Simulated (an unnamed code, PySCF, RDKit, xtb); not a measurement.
# CHISi: from the formula to a structure

Only the formula CHISi is given. Aim: find the structure of lowest free energy at 298.15 K, then its properties.

The funnel: GFN2-xTB relaxations, single points with a density functional, relaxations at r2SCAN-D4/def2-SVP, harmonic vibrations, and a last energy at a higher level. All values are calculated.

3 further runs of the same task are left out: 3 set aside as unsound or not needed.

## (1) Candidates

All bonding patterns within simple valence rules are listed by program: one Lewis structure each, at most two rings and one unusual centre or charged pair. O–O, O–halogen and N–halogen bonds and N–N–N chains are not drawn. That gives 5 candidates.

```
label        SMILES     spin
 c024       C#[Si]I  singlet
 c326       [Si]=CI  singlet
 c335      [SiH]#CI  singlet
 c407       [Si]=CI  triplet
 c870  [C+]#[SiH-]I  singlet
```

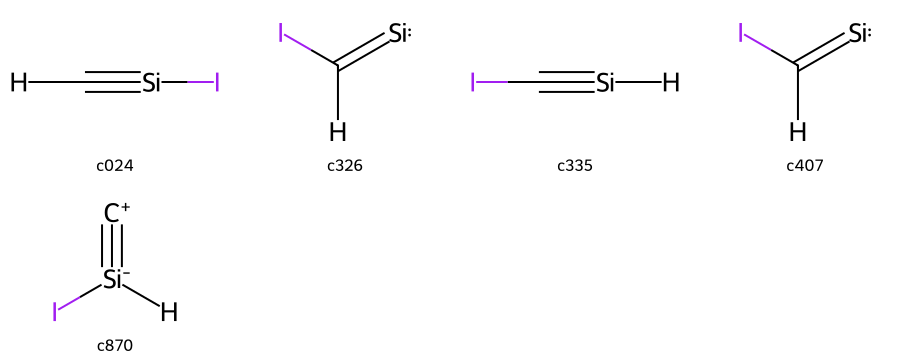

Structural formulas of the candidates.

Candidates are built by distance geometry, with a force field where one applies, in up to four conformers (letters a to d). 16 starts with atoms placed at random are added, to find patterns that the rules miss.

## (2) Cheap relaxation of all starts

All 21 starts are relaxed the same way. One of them, c870a (enumerated, embedded by distance geometry and MMFF94), in full:

File start.xyz:

```xyz
4
c870a
C      0.101991    -0.039683    -0.388442
I     -0.021920     2.408150    -2.883864
Si    -0.291309     1.742511    -0.583790
H      0.595961     2.536138     0.261434
```

On the command line:

```sh
$ xtb start.xyz --gfn 2 --opt
```

What it wrote (excerpt; [...] marks lines left out):

```text
* xtb version 6.7.1
[...]
          :  # basis functions                  25          :
[...]
          :  # electrons                        16          :
[...]
          :  Hamiltonian                  GFN2-xTB          :
[...]
          :  net charge                          0          :
          :  unpaired electrons                  0          :
[...]
   *** convergence criteria satisfied after 22 iterations ***
[...]
   *** GEOMETRY OPTIMIZATION CONVERGED AFTER 24 ITERATIONS ***
[...]
   *** convergence criteria satisfied after 3 iterations ***
[...]
         ::                     SUMMARY                     ::
         :::::::::::::::::::::::::::::::::::::::::::::::::::::
         :: total energy              -8.051937839099 Eh    ::
         :: gradient norm              0.000285784920 Eh/a0 ::
         :: HOMO-LUMO gap              1.754186376036 eV    ::
         ::.................................................::
         :: SCC energy                -8.107617983396 Eh    ::
         :: -> isotropic ES            0.011556145883 Eh    ::
         :: -> anisotropic ES          0.000829755712 Eh    ::
         :: -> anisotropic XC         -0.024212346921 Eh    ::
         :: -> dispersion             -0.002775030903 Eh    ::
         :: repulsion energy           0.055680144296 Eh    ::
         :: add. restraining           0.000000000000 Eh    ::
         :: total charge               0.000000000000 e     ::
         :::::::::::::::::::::::::::::::::::::::::::::::::::::
[...]
         8        2.0000           -0.3403206              -9.2606 (HOMO)
         9                         -0.2758555              -7.5064 (LUMO)
[...]
     #   Z          covCN         q      C6AA      α(0)
     1   6 C        1.837    -0.170    36.057     9.701
     2  53 I        1.204    -0.189   386.054    33.918
     3  14 Si       2.059     0.360   185.682    29.000
     4   1 H        0.920    -0.001     3.072     2.741
[...]
     #   Z sym  total        # sym  WBO       # sym  WBO       # sym  WBO
 ---------------------------------------------------------------------------
     1   6 C    3.438 --     3 Si   2.406     2 I    0.932     4 H    0.101
     2  53 I    1.128 --     1 C    0.932     3 Si   0.195
     3  14 Si   3.500 --     1 C    2.406     4 H    0.898     2 I    0.195
     4   1 H    1.000 --     3 Si   0.898     1 C    0.101
 ---------------------------------------------------------------------------
[...]
molecular dipole:
                 x           y           z       tot (Debye)
 q only:        0.260       0.417       1.581
   full:        0.540       1.064       3.005       8.218
molecular quadrupole (traceless):
[...]
          | TOTAL ENERGY               -8.051937839099 Eh   |
          | GRADIENT NORM               0.000285784920 Eh/α |
          | HOMO-LUMO GAP               1.754186376036 eV   |
           -------------------------------------------------
[...]
```

## (3) What the search left

21 of the 21 relaxations converged; 16 ended on a minimum already found. 5 distinct structures remain:

```
label             start   SMILES after     spin  energy (kcal/mol)
c024a             drawn        C#[Si]I  singlet                0.0
 c401  random and drawn        [Si]=CI  singlet                1.0
 c714  random and drawn       [SiH]#CI  singlet               22.5
c407a             drawn        [Si]=CI  triplet               45.0
 c379            random  [Si][C][IH] ‡  singlet               78.2
```

‡ marks the bonded skeleton alone, with all bonds drawn single: no Lewis structure was assigned that passes a check against the bond lengths.

GFN2-xTB has no spin polarisation, so it can't rank spin states and is rough for open shells.

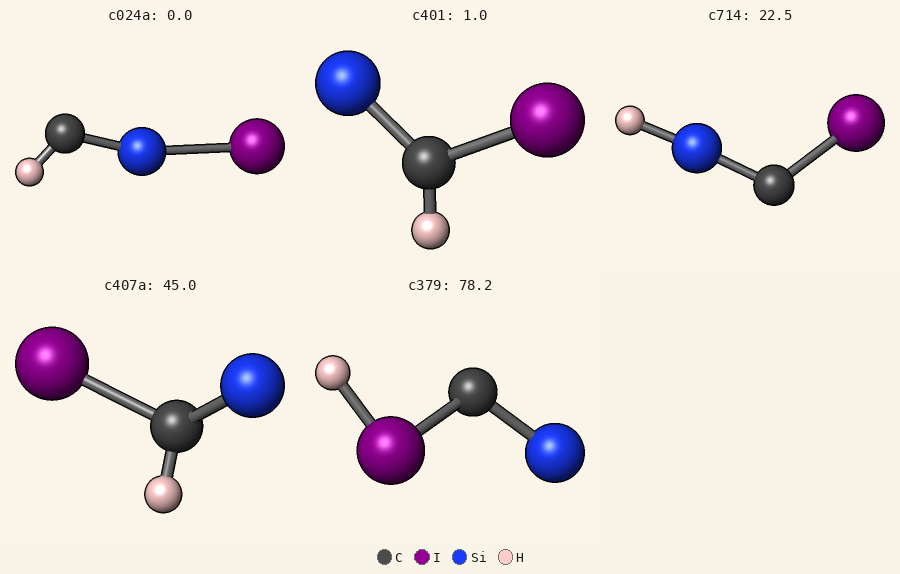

The 5 lowest minima that did not fall apart, with their GFN2-xTB energies in kcal/mol.

## (4) Single points on the low minima

A choice of the minima (the low ones first, few conformers of a pattern, up to a cap) and the lowest that fell apart get a single point at r2SCAN-D4/def2-SVP on the tight-binding geometry, and one at HF/STO-3G for comparison. The lowest singlets are also tried as triplets at the same geometry (label ending in t). The first, c024a:

File input.yaml:

```yaml
crystal:
  periodic: [false, false, false]
  atoms:
    - {symbol: C, position_ang: [0.000475, 1.821334, 0.418708]}
    - {symbol: I, position_ang: [-0.005067, 2.123690, -3.694232]}
    - {symbol: Si, position_ang: [0.078941, 1.688308, -1.278583]}
    - {symbol: H, position_ang: [0.253065, 0.951774, 1.018219]}
basis:
  gaussian:
    orbitals: def2-SVP
hamiltonian:
  xc: {name: r2SCAN}
  dispersion: d4
scf:
  lower_state_search: off
```

On the command line:

```sh
$ dft run input.yaml --threads 1 --pin off --max-ram 2610MiB --events-out events.jsonl --progress --plain --runs-dir runs
```

What it wrote (excerpt; [...] marks lines left out):

```text
Warning: RAYON_NUM_THREADS=1 ignored (pool sized by the plan → 1); use --threads N
Functional definition: r2SCAN
  name "r2SCAN"
[...]
728 factors; their error is unknown
[...]
mean field -17026.64549507 eV, -625.7176808688 hartree, gradient 2.7e-6 eV, S^2 0.000000; 0 other end points of the search recorded, 0 dependent functions left out
reference -17026.64550216 eV, -625.7176811295 hartree; 23, 23 occupied and 40, 40 virtual orbitals, 728 factors
Total energy: -17026.66725188 eV, -625.7184804171 hartree
Checks for a lower state left out: stability, starts, cluster_reference, orbital_swaps, neighbouring_geometries, increment
```

It took 2.3 s on 1 thread of Intel Xeon at 2.50GHz (Skylake/Cascade Lake), shared host.

Relative energies in kcal/mol, each column from its lowest structure that stays in one piece:

```
 label    SMILES     spin  GFN2-xTB  HF/STO-3G  r2SCAN-D4/def2-SVP
  c401   [Si]=CI  singlet       1.0        0.0                 0.0
 c024a   C#[Si]I  singlet       0.0       56.9                19.7
 c407a   [Si]=CI  triplet      45.0        7.4                27.7
c024at   C#[Si]I  triplet         –          –                49.5
  c714  [SiH]#CI  singlet      22.5       93.1                62.7
 c714t  [SiH]#CI  triplet         –          –                86.0
```

## (5) Third filter: density-functional geometries

3 candidates are relaxed at r2SCAN-D4/def2-SVP (chosen among the lowest in one piece, with other spins of them). The first, c401:

File input.yaml:

```yaml
basis:
  gaussian: {orbitals: def2-SVP}
crystal:
  periodic: [false, false, false]
  atoms:
    - {symbol: C, position_ang: [-0.341224, 0.188839, -0.007975]}
    - {symbol: I, position_ang: [-0.186428, -0.989751, 1.788791]}
    - {symbol: Si, position_ang: [-1.884445, 0.088362, -0.856235]}
    - {symbol: H, position_ang: [0.562147, 0.738780, -0.217161]}
relax: {f_tol: 0.003}
magnetization: {spin_polarized: false}
hamiltonian: {xc: r2scan, dispersion: d4}
scf: {lower_state_search: off}
```

On the command line:

```sh
$ dft run input.yaml --threads 1 --pin off --max-ram 2610MiB --events-out events.jsonl --progress --plain --runs-dir runs
```

What it wrote (excerpt; [...] marks lines left out):

```text
Warning: RAYON_NUM_THREADS=1 ignored (pool sized by the plan → 1); use --threads N
[...]
[... 2 set-up lines as earlier in the session ...]
[...]
728 factors; their error is unknown
[...]
mean field -17027.49627444 eV, -625.7489464342 hartree, gradient 6.8e-6 eV, S^2 0.000000; 0 other end points of the search recorded, 0 dependent functions left out
[...]
reference -17027.49628187 eV, -625.7489467070 hartree; 23, 23 occupied and 40, 40 virtual orbitals, 728 factors
relax step   1: F+E_penalty+E_count = -17027.52049622 eV  Δ(F+E_penalty+E_count) = +0.000e0 eV  max|allowed force component| = 1.385e0 eV/Å  Δτ_max = 0.0000 Å  (16 SCF iters, accepted)
[...]
relax step   3: F+E_penalty+E_count = -17027.61833704 eV  Δ(F+E_penalty+E_count) = -4.229e-2 eV  max|allowed force component| = 6.032e-1 eV/Å  Δτ_max = 0.0924 Å  (20 SCF iters, accepted)
[...]
relax step   9: F+E_penalty+E_count = -17027.68974274 eV  Δ(F+E_penalty+E_count) = -1.590e-5 eV  max|allowed force component| = 3.656e-3 eV/Å  Δτ_max = 0.0018 Å  (14 SCF iters, accepted)
[...]
relax step  10: F+E_penalty+E_count = -17027.68974405 eV  Δ(F+E_penalty+E_count) = -1.316e-6 eV  max|allowed force component| = 1.564e-3 eV/Å  Δτ_max = 0.0004 Å  (12 SCF iters, accepted)
Total energy: -17027.68975130 eV, -625.7560565776 hartree
Atom 0 at    -0.265807     0.312041    -0.134904 Å, force     0.001564     0.000133     0.000206 eV/Å
Atom 1 at    -0.413366    -0.993394     1.642595 Å, force    -0.000024     0.000054    -0.000026 eV/Å
Atom 2 at    -1.874787    -0.099118    -0.578187 Å, force    -0.000989    -0.000137    -0.000238 eV/Å
Atom 3 at     0.704011     0.806701    -0.222084 Å, force    -0.000551    -0.000050     0.000058 eV/Å
Dipole moment:     0.075912     0.047934    -0.020123 e Å
Checks for a lower state left out: stability, starts, cluster_reference, orbital_swaps, neighbouring_geometries, increment
```

Wall time 30 s (1 thread of Intel Xeon at 2.50GHz (Skylake/Cascade Lake), shared host).

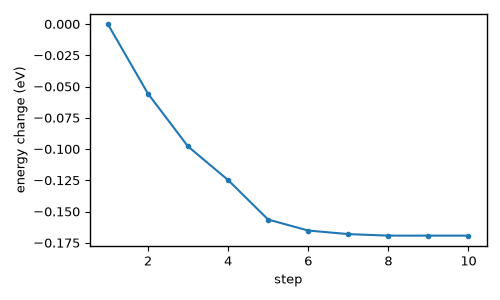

Energy along the run, all evaluated steps.

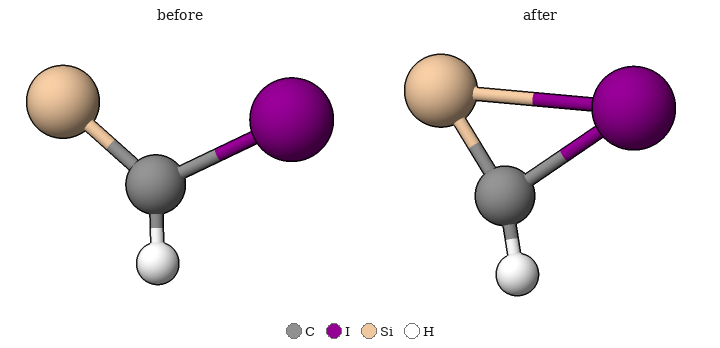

Before and after, at one scale.

After the run. Bond lengths: C1–I2 2.210 Å, C1–Si3 1.719 Å, C1–H4 1.092 Å. Angles: I2–C1–Si3 90.2°, I2–C1–H4 113.0°, Si3–C1–H4 156.8°.

## (6) The relaxed candidates

```
label     spin  r2SCAN-D4/def2-SVP (kcal/mol)  r2SCAN-D4/def2-SVP, relaxed (kcal/mol)  time                           note
 c401  singlet                            0.0                                     0.0  30 s  rearranged to [CH]1[Si][I]1 ‡
c024a  singlet                           19.7                                    14.2  31 s                               
c407a  triplet                           27.7                                    26.7  72 s
```

‡ marks the bonded skeleton alone, with all bonds drawn single: no Lewis structure was assigned that passes a check against the bond lengths.

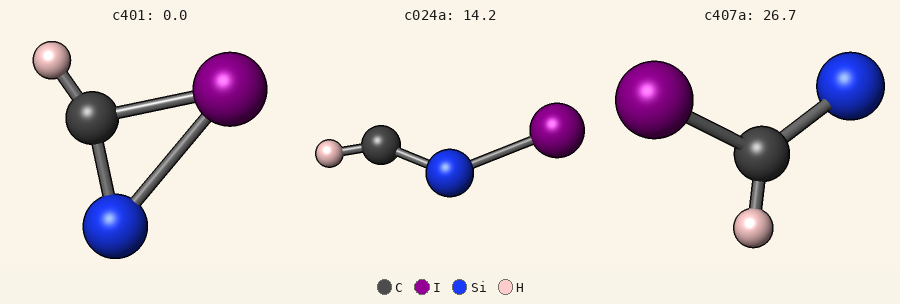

The relaxed structures, with energies at r2SCAN-D4/def2-SVP in kcal/mol.

## (7) Harmonic analysis of the finalists

The lowest few in one piece go on as finalists. Harmonic vibrations at r2SCAN-D4/def2-SVP test each finalist and give the zero-point energy and the thermal terms. The first, c401:

File input.yaml:

```yaml
crystal:
  periodic: [false, false, false]
  atoms:
    - {symbol: C, position_ang: [-0.265807, 0.312041, -0.134904]}
    - {symbol: I, position_ang: [-0.413366, -0.993394, 1.642595]}
    - {symbol: Si, position_ang: [-1.874787, -0.099118, -0.578187]}
    - {symbol: H, position_ang: [0.704011, 0.806701, -0.222084]}
basis:
  gaussian:
    orbitals: def2-SVP
hamiltonian:
  xc: r2scan
  dispersion: d4
scf:
  lower_state_search: "off"
phonons: {}
```

On the command line:

```sh
$ dft run input.yaml --threads 1 --pin off --max-ram 2610MiB --events-out events.jsonl --progress --plain --runs-dir runs
```

What it wrote (excerpt; [...] marks lines left out):

```text
Warning: RAYON_NUM_THREADS=1 ignored (pool sized by the plan → 1); use --threads N
[... 2 set-up lines as earlier in the session ...]
[...]
728 factors; their error is unknown
[...]
mean field -17027.66611827 eV, -625.7551880797 hartree, gradient 2.7e-6 eV, S^2 0.000000; 0 other end points of the search recorded, 0 dependent functions left out
[...]
reference -17027.66612553 eV, -625.7551883466 hartree; 23, 23 occupied and 40, 40 virtual orbitals, 728 factors
[...]
728 factors; their error is unknown
mean field -17027.66593635 eV, -625.7551813943 hartree, gradient 1.2e-6 eV, S^2 0.000000; 0 other end points of the search recorded, 0 dependent functions left out
[...]
reference -17027.66594361 eV, -625.7551816612 hartree; 23, 23 occupied and 40, 40 virtual orbitals, 728 factors
[...]
728 factors; their error is unknown
[...]
728 factors; their error is unknown
[...]
mean field -17027.66611021 eV, -625.7551877834 hartree, gradient 1.7e-6 eV, S^2 0.000000; 0 other end points of the search recorded, 0 dependent functions left out
[...]
reference -17027.66611747 eV, -625.7551880504 hartree; 23, 23 occupied and 40, 40 virtual orbitals, 728 factors
Total energy: -17027.68974821 eV, -625.7560564641 hartree
Atom 0 at    -0.265807     0.312041    -0.134904 Å, force     0.001227    -0.000028     0.000218 eV/Å
Atom 1 at    -0.413366    -0.993394     1.642595 Å, force     0.000078     0.000074     0.000011 eV/Å
Atom 2 at    -1.874787    -0.099118    -0.578187 Å, force    -0.000755     0.000003    -0.000289 eV/Å
Atom 3 at     0.704011     0.806701    -0.222084 Å, force    -0.000550    -0.000049     0.000060 eV/Å
Dipole moment:     0.075913     0.047933    -0.020122 e Å
Vibrations: 162.77 432.32 566.92 883.01 1032.49 3251.25 cm⁻¹, zero-point energy 0.392333 eV
Checks for a lower state left out: stability, starts, cluster_reference, orbital_swaps, neighbouring_geometries, increment
```

Run time: 67 s. Hardware: 1 thread of Intel Xeon at 2.50GHz (Skylake/Cascade Lake), shared host.

## (8) Zero-point energy and free-energy terms

At 298.15 K and 1 atm, ideal gas, rigid rotor and harmonic oscillator:

```
label           SMILES     spin  point group  lowest mode (cm⁻¹)  zero-point (kcal/mol)  G − E (kcal/mol)
 c401  [CH]1[Si][I]1 ‡  singlet           Cs                 163                    9.0              -8.9
c024a          C#[Si]I  singlet           Cs                 141                    8.6              -9.4
c407a          [Si]=CI  triplet           Cs                 169                    8.6             -10.1
```

‡ marks the bonded skeleton alone, with all bonds drawn single: no Lewis structure was assigned that passes a check against the bond lengths.

## (9) The final energy

Each finalist gets a single point at CCSD(T)/def2-TZVPP.

c401, CCSD(T)/def2-TZVPP:

Edit input.yaml of step 7 so:

```diff
@@ -8,9 +8,3 @@
 basis:
-  gaussian:
-    orbitals: def2-SVP
-hamiltonian:
-  xc: r2scan
-  dispersion: d4
-scf:
-  lower_state_search: "off"
-phonons: {}
+  gaussian: {orbitals: def2-TZVPP}
+correlation: {method: ccsd_t, frozen_orbitals: {Si: 5, H: 0, I: 4, C: 1}}
```

On the command line:

```sh
$ dft run input.yaml --threads 1 --pin off --max-ram 2610MiB --events-out events.jsonl --progress --plain --runs-dir runs
```

What it wrote (excerpt; [...] marks lines left out):

```text
Warning: RAYON_NUM_THREADS=1 ignored (pool sized by the plan → 1); use --threads N
Functional definition: HF
  name "HF"
[...]
999 factors; integrals over basis functions are off by at most 1.2e-3 eV
[...]
mean field -16979.21151011 eV, -623.9745140738 hartree, gradient 2.5e-6 eV, S^2 0.000000; 0 other end points of the search recorded, 0 dependent functions left out; unrestricted orbitals would lower it
10 core orbitals not correlated: weight in the atoms' cores, before any rotation towards them, 1.000 or more for the frozen orbitals, at most 0.000 for the correlated occupied ones
reference -16979.21151011 eV, -623.9745140738 hartree; 13, 13 occupied and 114, 114 virtual orbitals, 999 factors
second order -20.69140868 eV of doubles, -0.00000000 eV of singles
cycle   1  -19.55196645 eV  change     1.1e0 eV  update   1.2e-1
[...]
cycle  11  -20.24045653 eV  change   -7.3e-6 eV  update   1.2e-5
perturbative correction -0.79265903 eV, -0.0291296820 hartree
Total energy: -17000.24462567 eV, -624.7474668138 hartree
```

It took 57 s on 1 thread of Intel Xeon at 2.50GHz (Skylake/Cascade Lake), shared host; peak memory 0.83 GiB.

## (10) c024a at CCSD(T)/def2-TZVPP

File input.yaml:

```yaml
crystal:
  periodic: [false, false, false]
  atoms:
    - {symbol: C, position_ang: [0.054455, 1.658018, 0.156853]}
    - {symbol: I, position_ang: [-0.099992, 2.414339, -3.469771]}
    - {symbol: Si, position_ang: [0.242466, 1.173046, -1.422556]}
    - {symbol: H, position_ang: [0.130485, 1.339703, 1.199586]}
basis:
  gaussian: {orbitals: def2-TZVPP}
correlation: {method: ccsd_t, frozen_orbitals: {Si: 5, H: 0, I: 4, C: 1}}
```

On the command line:

```sh
$ dft run input.yaml --threads 1 --pin off --max-ram 2610MiB --events-out events.jsonl --progress --plain --runs-dir runs
```

What it wrote (excerpt; [...] marks lines left out):

```text
Warning: RAYON_NUM_THREADS=1 ignored (pool sized by the plan → 1); use --threads N
[... 2 set-up lines as earlier in the session ...]
[...]
998 factors; integrals over basis functions are off by at most 9.7e-4 eV
[...]
mean field -16978.29148921 eV, -623.9407039290 hartree, gradient 2.7e-6 eV, S^2 0.000000; 3 other end points of the search recorded, 0 dependent functions left out; unrestricted orbitals would lower it
determinant -16978.29148921 eV, -623.9407039290 hartree, with singles and doubles -16998.82628610 eV, -624.6953437958 hartree
determinant -16975.32701350 eV, -623.8317614563 hartree, with singles and doubles -16995.05457921 eV, -624.5567361244 hartree
10 core orbitals not correlated: weight in the atoms' cores, before any rotation towards them, 1.000 or more for the frozen orbitals, at most 0.000 for the correlated occupied ones
reference -16978.29148921 eV, -623.9407039290 hartree; 13, 13 occupied and 114, 114 virtual orbitals, 998 factors
second order -20.71288395 eV of doubles, -0.00000000 eV of singles
cycle   1  -20.41872264 eV  change   -4.9e-1 eV  update   2.7e-2
[...]
cycle  10  -20.45583877 eV  change   -1.1e-5 eV  update   1.5e-5
perturbative correction -0.91565937 eV, -0.0336498612 hartree
Total energy: -16999.66298735 eV, -624.7260919995 hartree
```

Wall time 77 s (1 thread of Intel Xeon at 2.50GHz (Skylake/Cascade Lake), shared host); peak memory 0.84 GiB.

For c401, c024a the log finds that unrestricted Hartree-Fock orbitals lie lower, a sign to watch the closed-shell reference there.

## (11) The ranking

Energies in kcal/mol from c401; G adds the thermal terms to the CCSD(T)/def2-TZVPP energy.

```
label           SMILES     spin  r2SCAN-D4/def2-SVP, relaxed  HF/def2-TZVPP  MP2/def2-TZVPP  CCSD(T)/def2-TZVPP     G  share at equilibrium     T1
 c401  [CH]1[Si][I]1 ‡  singlet                          0.0            0.0             0.0                 0.0   0.0               100.0 %  0.015
c024a          C#[Si]I  singlet                         14.2           21.2            20.7                13.4  12.9               < 0.1 %  0.037
c407a          [Si]=CI  triplet                         26.7           11.0            42.5                35.3  34.2               < 0.1 %  0.027
```

‡ marks the bonded skeleton alone, with all bonds drawn single: no Lewis structure was assigned that passes a check against the bond lengths.

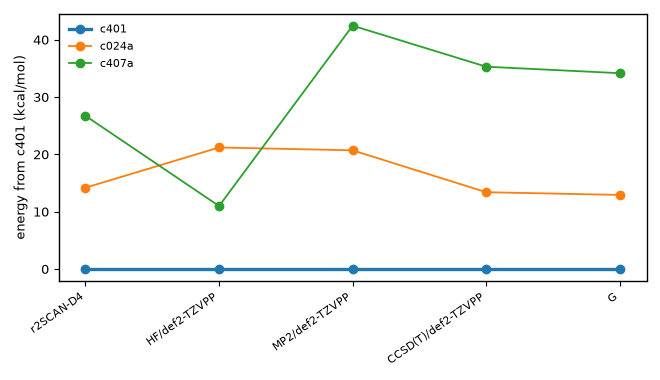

The finalists at each level, measured from c401.

Lowest found: c401, `[CH]1[Si][I]1` ‡, a singlet of point group Cs. Bond lengths: C1–I2 2.210 Å, C1–Si3 1.719 Å, C1–H4 1.092 Å. Angles: I2–C1–Si3 90.2°, I2–C1–H4 113.0°, Si3–C1–H4 156.8°.

```xyz
4

C    -0.2658    0.3120   -0.1349
I    -0.4134   -0.9934    1.6426
Si   -1.8748   -0.0991   -0.5782
H     0.7040    0.8067   -0.2221
```

‡ marks the bonded skeleton alone, with all bonds drawn single: no Lewis structure was assigned that passes a check against the bond lengths.

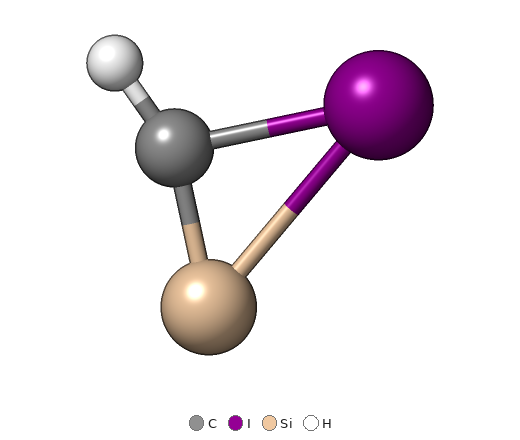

The lowest structure found, seen from a chosen angle (carbon grey, iodine purple, silicon light orange, hydrogen white).

(Part 1 of 2 ends here.)
